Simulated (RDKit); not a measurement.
# C2H4SSi (SMILES [SiH3]C#CS) at 3 levels

Aim: a comparison of 3 runs (MMFF94, UFF, extended Hückel) of C2H4SSi. Input form: a Python script.

The calculation is run with RDKit 2026.09.1.

1 further run of the same task is left out (set aside as unsound or not needed).

### Step 1. The molecule

The species is C2H4SSi (8 atoms), meant as a singlet with charge 0. As SMILES, `[SiH3]C#CS`. The coordinates come from a PBE0-D4/def2-TZVP relaxation.

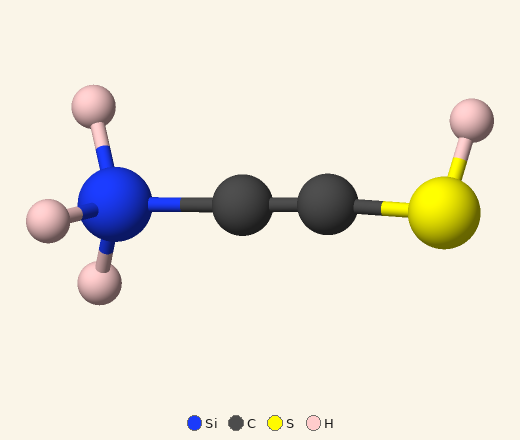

Viewed from a chosen angle; silicon blue, carbon dark grey, sulfur yellow, hydrogen pink.

### Step 2. The energy at MMFF94 (run 1)

mol.xyz

```xyz
8

Si    -0.315300     1.472200    -0.615100
C     -0.112800    -0.194000     0.079300
C      0.040500    -1.305700     0.541200
S      0.116100    -2.848300     1.189600
H     -1.151000     1.412300    -1.840200
H     -0.967800     2.361000     0.378600
H      1.025200     2.010600    -0.955600
H      1.457300    -2.965300     1.166400
```

job.py

```python
# MMFF94 energy with RDKit
import json
import numpy as np
from rdkit import Chem
from rdkit.Chem import AllChem
from rdkit.Chem import rdDetermineBonds

m = Chem.MolFromXYZFile("mol.xyz")
rdDetermineBonds.DetermineBonds(m, charge=0)
print("perceived SMILES:", Chem.MolToSmiles(Chem.RemoveHs(m)))
symbols = [a.GetSymbol() for a in m.GetAtoms()]
start = m.GetConformer().GetPositions().copy()

props = AllChem.MMFFGetMoleculeProperties(m, mmffVariant="MMFF94")
ff = AllChem.MMFFGetMoleculeForceField(m, props)
e = ff.CalcEnergy()
g = np.array(ff.CalcGrad()).reshape(-1, 3)
print(f"MMFF94 energy {e:.5f} kcal/mol, gradient norm {np.linalg.norm(g):.4f} kcal/mol/angstrom")
print("atom  type  charge   gradient")
for i, a in enumerate(symbols):
    print(f"{a:<2}{i + 1:<3} {props.GetMMFFAtomType(i):4d} {props.GetMMFFPartialCharge(i):8.4f}  " + " ".join(f"{c:9.4f}" for c in g[i]))
names = ["Bond", "Angle", "StretchBend", "Oop", "Torsion", "VdW", "Ele"]
terms = []
for name in names:
    for other in names:
        getattr(props, f"SetMMFF{other}Term")(other == name)
    terms.append(AllChem.MMFFGetMoleculeForceField(m, props).CalcEnergy())
    print(f"{name:<12} {terms[-1]:11.5f} kcal/mol")
json.dump(dict(symbols=symbols, start=start.tolist(), energy=e, gradient=g.tolist(), charges_other=[props.GetMMFFPartialCharge(i) for i in range(len(symbols))], atom_types=[str(props.GetMMFFAtomType(i)) for i in range(len(symbols))], energy_term_names=names, energy_terms=terms), open("results.json", "w"))
```

On the command line:

```sh
$ python job.py
```

The log of the run:

```text
perceived SMILES: [SiH3]C#CS
MMFF94 energy -2.59920 kcal/mol, gradient norm 67.5928 kcal/mol/angstrom
atom  type  charge   gradient
Si1     19   0.8940     1.7787  -13.9881    5.8417
C 2      4  -0.2940   -10.8266   45.7512  -18.8033
C 3      4   0.0360    13.4918  -35.2318   14.1560
S 4     15  -0.2160    -8.2899    6.9551   -2.4920
H 5      5  -0.2000    -0.1480   -1.5069    0.4523
H 6      5  -0.2000    -0.1262   -1.3001    0.7857
H 7      5  -0.2000     0.7154   -2.1216    0.8540
H 8     71   0.1800     3.4048    1.4423   -0.7944
Bond             0.70187 kcal/mol
Angle            0.29696 kcal/mol
StretchBend      0.07095 kcal/mol
Oop              0.00000 kcal/mol
Torsion          0.00000 kcal/mol
VdW             -0.39364 kcal/mol
Ele             -3.27534 kcal/mol
```

It took 0.18 s on 1 thread of Intel Xeon Platinum 8488C (Sapphire Rapids), shared host.

### Step 3. The energy at UFF (run 2)

mol.sdf

```

     RDKit          3D

  8  7  0  0  0  0  0  0  0  0999 V2000
   -0.3153    1.4722   -0.6151 Si  0  0  0  0  0  4  0  0  0  0  0  0
   -0.1128   -0.1940    0.0793 C   0  0  0  0  0  0  0  0  0  0  0  0
    0.0405   -1.3057    0.5412 C   0  0  0  0  0  0  0  0  0  0  0  0
    0.1161   -2.8483    1.1896 S   0  0  0  0  0  0  0  0  0  0  0  0
   -1.1510    1.4123   -1.8402 H   0  0  0  0  0  0  0  0  0  0  0  0
   -0.9678    2.3610    0.3786 H   0  0  0  0  0  0  0  0  0  0  0  0
    1.0252    2.0106   -0.9556 H   0  0  0  0  0  0  0  0  0  0  0  0
    1.4573   -2.9653    1.1664 H   0  0  0  0  0  0  0  0  0  0  0  0
  2  1  1  0
  3  2  3  0
  4  3  1  0
  5  1  1  0
  6  1  1  0
  7  1  1  0
  8  4  1  0
M  END
$$$$
```

job.py

```python
import json
import numpy as np
from rdkit import Chem
from rdkit.Chem import AllChem

mol = Chem.MolFromMolFile("mol.sdf", removeHs=False)
symbols = [a.GetSymbol() for a in mol.GetAtoms()]
start = mol.GetConformer().GetPositions().copy()

ff = AllChem.UFFGetMoleculeForceField(mol)
e = ff.CalcEnergy()
g = np.array(ff.CalcGrad()).reshape(-1, 3)
print(f"UFF energy {e:.5f} kcal/mol, gradient norm {np.linalg.norm(g):.4f} kcal/mol/angstrom")
json.dump(dict(symbols=symbols, start=start.tolist(), energy=e, gradient=g.tolist()), open("results.json", "w"))
```

On the command line:

```sh
$ python job.py
```

The log of the run:

```text
UFF energy 3.71239 kcal/mol, gradient norm 98.6538 kcal/mol/angstrom
```

Run time: 0.2 s. Hardware: 1 thread of Intel Xeon Platinum 8488C (Sapphire Rapids), shared host.

### Step 4. The charge distribution at extended Hückel (run 3)

mol.xyz is that of step 2.

job.py

```python
import json
import numpy as np
from rdkit import Chem
from rdkit.Chem import AllChem
from rdkit.Chem import rdDetermineBonds
from rdkit.Chem import rdEHTTools

mol = Chem.MolFromXYZFile("mol.xyz")
symbols = [a.GetSymbol() for a in mol.GetAtoms()]
start = mol.GetConformer().GetPositions().copy()

ok, res = rdEHTTools.RunMol(mol, keepOverlapAndHamiltonianMatrices=True)
if not ok:
    raise RuntimeError("the extended Hueckel run failed")
eps = np.array(res.GetOrbitalEnergies())
nel = res.numElectrons
homo = (nel + 1) // 2 - 1
print(f"{res.numOrbitals} orbitals, {nel} valence electrons, sum of one-electron energies {res.totalEnergy:.4f} eV")
for i in range(max(0, homo - 5), min(len(eps), homo + 6)):
    print(f"{i + 1:4d} {eps[i]:10.4f} eV", "(HOMO)" if i == homo else "(LUMO)" if i == homo + 1 else "")
q = np.array(res.GetAtomicCharges())
print("Mulliken charges:", " ".join(f"{a}{i + 1}={c:+.3f}" for i, (a, c) in enumerate(zip(symbols, q))))
op = res.GetReducedOverlapPopulationMatrix()
pairs = [(k, i, op[i * (i + 1) // 2 + k]) for i in range(len(symbols)) for k in range(i) if abs(op[i * (i + 1) // 2 + k]) > 0.1]
print("reduced overlap populations above 0.1")
for k, i, p in pairs:
    print(f"  {symbols[k]}{k + 1}-{symbols[i]}{i + 1} {p:7.3f}")
json.dump(dict(symbols=symbols, start=start.tolist(), energy=res.totalEnergy * 23.060548, homo=eps[homo], lumo=eps[homo + 1] if homo + 1 < len(eps) else None, orbital_energies=eps.round(4).tolist(), charges_mulliken=q.tolist(), bond_orders=[[k + 1, i + 1, round(p, 4)] for k, i, p in pairs], nel=nel), open("results.json", "w"))
```

On the command line:

```sh
$ python job.py
```

The log of the run:

```text
20 orbitals, 22 valence electrons, sum of one-electron energies -363.0492 eV
   6   -15.0449 eV
   7   -14.3782 eV
   8   -13.6670 eV
   9   -13.2960 eV
  10   -12.2827 eV
  11   -10.9507 eV (HOMO)
  12    -6.9795 eV (LUMO)
  13    -6.3700 eV
  14     1.6148 eV
  15     5.6743 eV
  16     5.7221 eV
Mulliken charges: Si1=+0.972 C2=-0.644 C3=-0.097 S4=+0.469 H5=-0.225 H6=-0.225 H7=-0.223 H8=-0.027
reduced overlap populations above 0.1
  Si1-C2   0.767
  C2-C3   1.803
  C3-S4   0.930
  Si1-H5   0.726
  Si1-H6   0.726
  Si1-H7   0.728
  S4-H8   0.707
```

It took 0.18 s on 1 thread of Intel Xeon Platinum 8488C (Sapphire Rapids), shared host.

Atomic charges (e):

| atom | Mulliken |
| --- | --- |
| Si1 | +0.972 |
| C2 | -0.644 |
| C3 | -0.097 |
| S4 | +0.469 |
| H5 | -0.225 |
| H6 | -0.225 |
| H7 | -0.223 |
| H8 | -0.027 |

### Step 5. Overview of the runs

| run | level | task | energy (Eh) | largest force (eV/Å) | wall time |
| --- | --- | --- | --- | --- | --- |
| 1 | MMFF94 | energy | -0.004142 | 2.196 | 0.18 s |
| 2 | UFF | energy | 0.005916 | 2.900 | 0.2 s |
| 3 | extended Hückel | properties | -13.341810 | – | 0.18 s |

### Step 6. What came out

| quantity | value |
| --- | --- |
| run 3: sum of orbital energies | -13.34181 Eh |
| run 3: HOMO energy | -10.95 eV |
| run 3: LUMO energy | -6.98 eV |
| run 3: HOMO–LUMO gap | 3.97 eV |

In words: Force-field and semi-empirical energies have zeros of their own, so their totals don't compare. All runs together took 0.56 s, the longest 0.2 s.
